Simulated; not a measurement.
A series of calculations on C2H6O

## 1. Relaxation

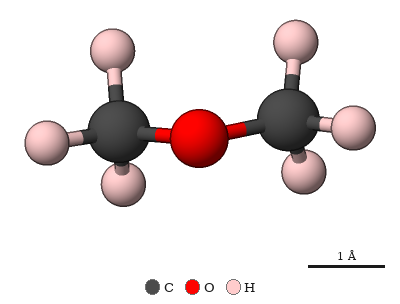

This is the input geometry for a relaxation of C₂H₆O (coarse preliminary run). A ball-and-stick model, seen at a tilt.

Level of theory: RKS PBE-D4/def2-SVP.

Input
```yaml
crystal:
  periodic: [false, false, false]
  atoms:
    - {symbol: C, position_ang: [-0.384200, 0.836800, -0.634600]}
    - {symbol: O, position_ang: [0.555400, -0.138400, -0.612000]}
    - {symbol: C, position_ang: [0.440600, -0.905400, 0.565600]}
    - {symbol: H, position_ang: [-1.360100, 0.452100, -0.624900]}
    - {symbol: H, position_ang: [-0.318100, 1.433500, -1.596900]}
    - {symbol: H, position_ang: [-0.303400, 1.588000, 0.191400]}
    - {symbol: H, position_ang: [-0.472100, -1.402700, 0.648000]}
    - {symbol: H, position_ang: [1.294300, -1.653000, 0.546100]}
    - {symbol: H, position_ang: [0.636000, -0.257200, 1.500200]}
basis:
  gaussian: {orbitals: def2-SVP}
hamiltonian: {xc: pbe, dispersion: d4}
relax: {f_tol: 0.03, max_steps: 250}
```

Where does the relaxation end?

Answer. The optimiser took 4 steps. The atom that moves furthest after the best rigid fit is H4 (0.083 Å). Largest moves by element: H 0.083 Å, C 0.056 Å, O 0.023 Å. Near-neighbour distances that change, for instance: C3–H7 1.043 → 1.120 Å, C1–H4 1.049 → 1.120 Å, C1–O2 1.354 → 1.404 Å, C3–H9 1.154 → 1.120 Å. Bond angles that change, for instance: H4–C1–H5 104.8° → 108.3°, H7–C3–H9 110.6° → 107.3°, H5–C1–H6 105.6° → 108.4°.

Final geometry:

```xyz
9

C    -0.4030    0.8728   -0.6549
O     0.5744   -0.1341   -0.6005
C     0.4952   -0.8997    0.5741
H    -1.4430    0.4593   -0.6281
H    -0.2714    1.4244   -1.6067
H    -0.3117    1.6013    0.1902
H    -0.4875   -1.4266    0.6740
H     1.2979   -1.6625    0.5384
H     0.6375   -0.2812    1.4964
```

The end point in the same view:

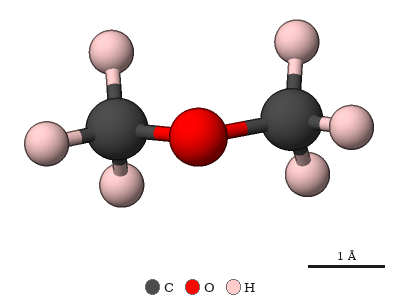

## 2. Relaxation

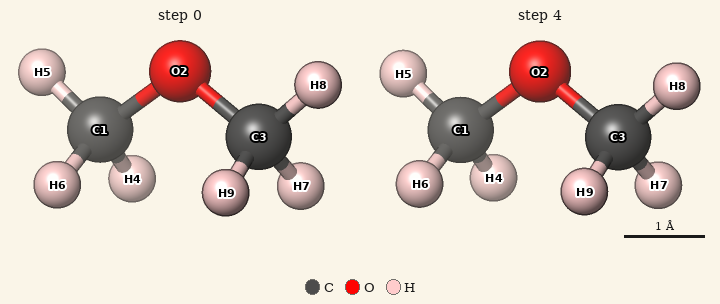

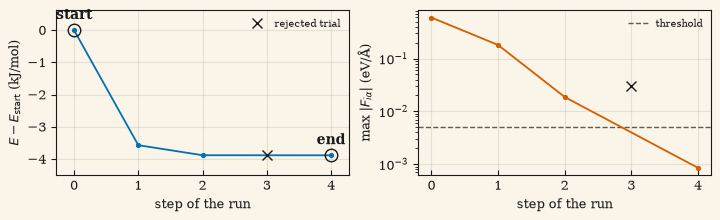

First and last geometry of a relaxation of C2H6O, with the history of the run. The picture is a ball-and-stick view, seen at a tilt.

The calculation used RKS PBE0-D4/def2-TZVP.

Input file:
```yaml
crystal:
  periodic: [false, false, false]
  atoms:
    - {symbol: C, position_ang: [-0.402981, 0.872839, -0.654926]}
    - {symbol: O, position_ang: [0.574348, -0.134184, -0.600606]}
    - {symbol: C, position_ang: [0.495211, -0.899772, 0.574060]}
    - {symbol: H, position_ang: [-1.443072, 0.459482, -0.627934]}
    - {symbol: H, position_ang: [-0.271470, 1.424341, -1.606673]}
    - {symbol: H, position_ang: [-0.311438, 1.601363, 0.190215]}
    - {symbol: H, position_ang: [-0.487614, -1.426503, 0.674149]}
    - {symbol: H, position_ang: [1.297748, -1.662615, 0.538328]}
    - {symbol: H, position_ang: [0.637668, -0.281251, 1.496287]}
basis:
  gaussian: {orbitals: def2-TZVP}
hamiltonian: {xc: pbe0, dispersion: d4}
relax: {f_tol: 0.005, max_steps: 200}
```

Question: Did the run converge, and what did it change?

Answer: It converged. The atom that moves furthest after the best rigid fit is H7 (0.032 Å). Largest moves by element: H 0.032 Å, C 0.009 Å, O 0.003 Å. Some distances before and after: C1–H4 1.120 → 1.100 Å, C1–H5 1.108 → 1.090 Å, C1–O2 1.404 → 1.399 Å. Over 3 accepted moves (4 points after the start) the energy falls by 3.88 kJ/mol. The largest force component goes from 0.6 to 0.00085 eV/Å. The line search rejected the trial step at point 3 of the run, counted from 0.

```
step  E − E(0), kJ/mol  largest force component, eV/Å      note
   0              0.00                         0.5974          
   1             -3.57                         0.1808          
   2             -3.88                         0.0187          
   3             -3.88                         0.0307  rejected
   4             -3.88                         0.0009
```

## 3. A change

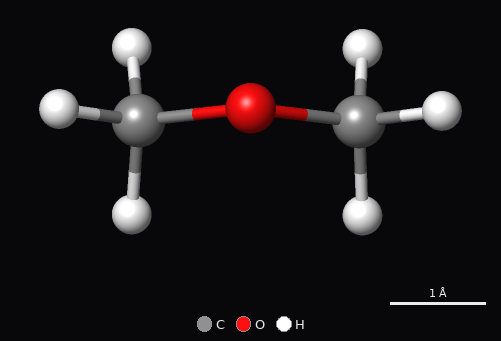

Reference structure: C$_{2}$H$_{6}$O. The picture is a ball-and-stick view, seen at a tilt.

These are results of RKS PBE0-D4/def2-TZVPP, not measurements.

Change: All atoms are moved at random (σ = 0.06 Å) from the PBE0-D4/def2-TZVP minimum.

**What is the effect?**

Energy change: +14.6 kcal/mol. The largest force is 5.3 eV/Å, on a C atom. The forces point partly back along the displacements (cosine −0.64). At other levels of theory the same distortion costs 14.7 kcal/mol (RKS PBE-D4/def2-TZVPP), 14.8 kcal/mol (RKS r2SCAN-D4/def2-TZVPP), 15.0 kcal/mol (RKS wB97M-V/def2-TZVPP), 15.7 kcal/mol (RHF-CCSD(T), frozen core/def2-TZVPP). Near-neighbour distances before and after: C–O 1.399 → 1.305 to 1.429 Å, C–H 1.097 → 1.038 to 1.173 Å. Bond angles that change, for instance: H–C–H 108.9° → 121.0°, H–C–H 108.2° → 98.5°.

The changed structure in the same view:

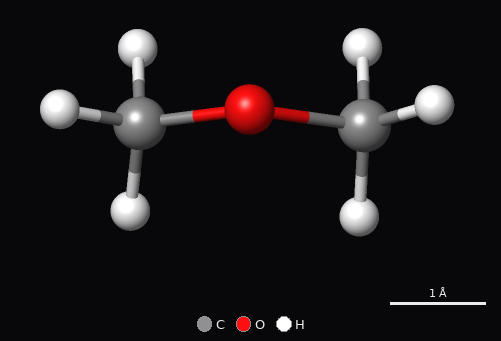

## 4. Distortion

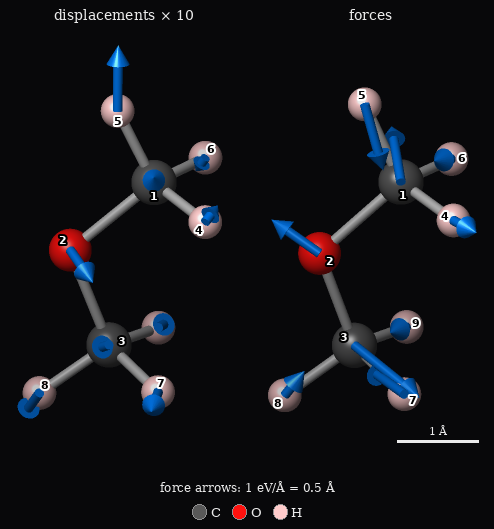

Left: C₂H₆O, with blue arrows for the displacements applied to it. Right: the displaced structure with the computed forces. Style: ball-and-stick. Shown from a free direction.

Method: RKS wB97M-V/def2-TZVPP.

**Where do the forces point?**

All atoms are moved at random (σ = 0.04 Å) from the PBE0-D4/def2-TZVP minimum. Energy change: +0.306 eV. The largest force is 2.5 eV/Å, on C3. The forces mostly point back along the displacements (cosine −0.70). At other levels of theory the same distortion costs 0.246 eV (RKS PBE-D4/def2-TZVPP), 0.294 eV (RKS r2SCAN-D4/def2-TZVPP), 0.297 eV (RKS PBE0-D4/def2-TZVPP), 0.306 eV (RHF-CCSD(T), frozen core/def2-TZVPP). Near-neighbour distances before and after: C3–H7 1.100 → 1.185 Å, C1–H5 1.090 → 1.146 Å, C1–H4 1.100 → 1.065 Å, C1–H6 1.100 → 1.129 Å. Among the angles between lasting bonds that change: O2–C3–H7 111.6° → 104.6°, C1–O2–C3 112.1° → 115.8°.

Timing: 17 timed runs behind this (inputs of 9 atoms) took 1.8 s to 4.8 min of wall time each (median 6 s), on 2 threads (processor not recorded). Of these: PBE-D4/def2-TZVPP (3 runs), 1.8 to 3.3 s each; PBE0-D4/def2-TZVPP (3 runs), 2.2 to 8 s each; r2SCAN-D4/def2-TZVPP (3 runs), 3.1 to 13 s each; wB97M-V/def2-TZVPP (3 runs), 6 to 18 s each; PBE0-D4/def2-TZVP relaxation, 13 s; CCSD(T)/def2-TZVPP (3 runs), 30 s to 4.8 min each. Each time covers all that its run computed. The program was a development build.
